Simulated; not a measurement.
# Br on Mg(0001): the work function

The potential energy of an electron, averaged over planes parallel to the surface, for a clean slab of Mg(0001) and one with Br on its upper face (PBE). Zero is each slab's Fermi level.

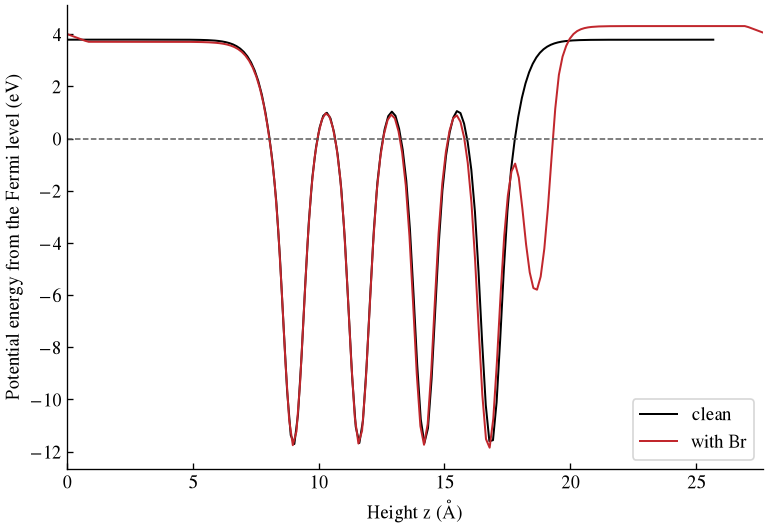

There is one Br atom to 17.8 Å² of surface. Br raises the work function of the covered face from 3.79 to 4.31 eV; the bare lower face of the same slab stays at 3.71 eV. A rise means that the layer carries a dipole with its negative end outwards, of 0.05 e Å for each adsorbate. The slopes at the cell's edges are the counter-step of the dipole correction.

Values given without a source come from calculations.

Measured cost of the runs behind these results (PBE, cutoff 420 eV), all on 4 threads of Arm Neoverse V1, shared host:

| run | formula | atoms | k-mesh | wall time |
| --- | --- | --- | --- | --- |
| relaxation of atoms | Mg | 4 | 12×12×1 | 3.6 s |
| relaxation of atoms and DOS | Mg8Br | 18 | 6×6×1 | 2.3 min |
